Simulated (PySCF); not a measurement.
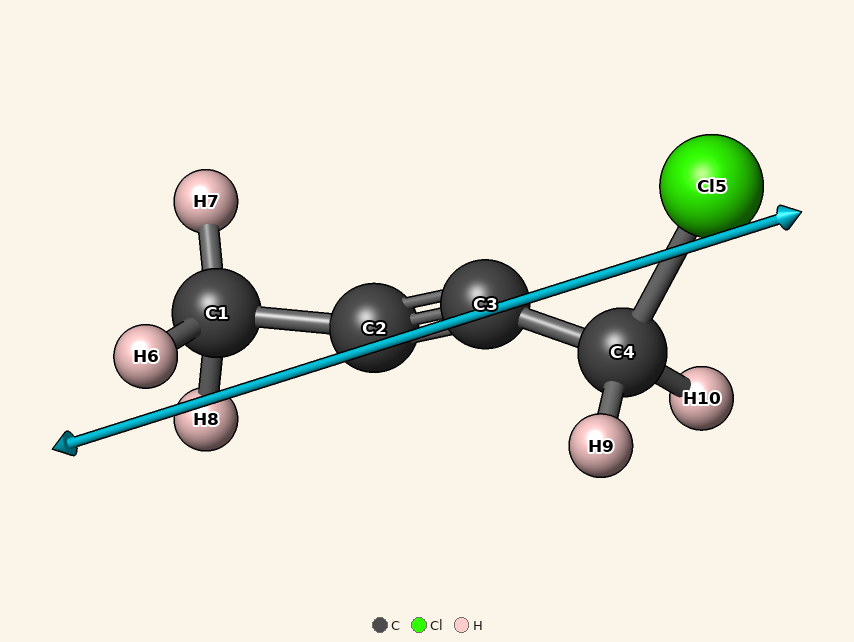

The double arrow shows the direction of the transition dipole to excited singlet state 2 (its length means nothing). Geometry: a frame of a GFN2-xTB molecular-dynamics simulation, not a minimum. Properties computed with TDDFT PBE0/def2-SVPD, vertical, gas phase, core orbitals frozen in the response (PySCF 2.14.0).

### How is the transition polarised?

Nearly parallel to the C2–C3 bond.

### Where does the transition lie, and how strong is it?

5.99 eV (207 nm), oscillator strength 0.087, mainly HOMO−1 → LUMO (weight 0.70); transition dipole 1.96 D.

The TDDFT PBE0/def2-SVPD run behind this (10 atoms in its input) took 25 s (wall time) on one thread (processor not recorded).
